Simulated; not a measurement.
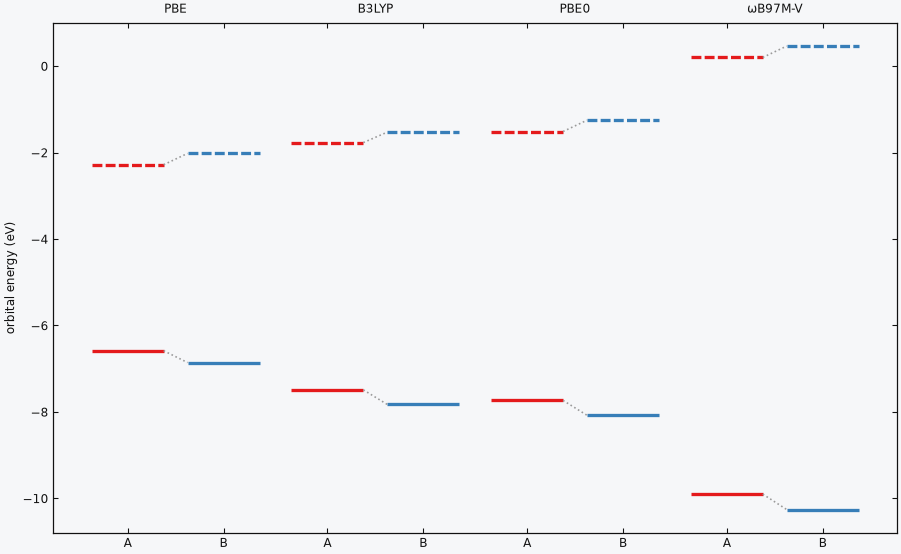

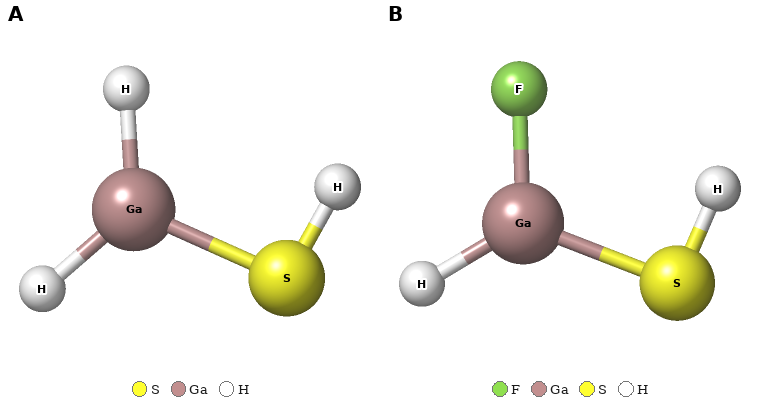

One change: A, GaH₃S (SMILES [SH][GaH2]), becomes B, GaH₂SF (SMILES [F][GaH][SH]). H on Ga is replaced by F. HOMO (solid) and LUMO (dashed) computed in def2-TZVPP at PBE0-D4/def2-TZVP geometries, both minima by their frequencies, gas phase. Empty levels above zero depend strongly on the basis.

> What does the change do to HOMO and LUMO?

PBE: the HOMO falls by 0.27 eV, the LUMO rises by 0.26 eV, and the separation goes from 4.30 to 4.84 eV. B3LYP: the HOMO falls by 0.34 eV, the LUMO rises by 0.24 eV, and the separation goes from 5.72 to 6.30 eV. PBE0: the HOMO falls by 0.34 eV, the LUMO rises by 0.26 eV, and the separation goes from 6.22 to 6.83 eV. ωB97M-V: the HOMO falls by 0.36 eV, the LUMO rises by 0.26 eV, and the separation goes from 10.10 to 10.72 eV.

> Do the functionals agree on the effect?

They agree on the direction for both levels; the HOMO shift lies between −0.36 and −0.27 eV and the LUMO shift between 0.24 and 0.26 eV, while the separations themselves differ by up to 5.9 eV between functionals.
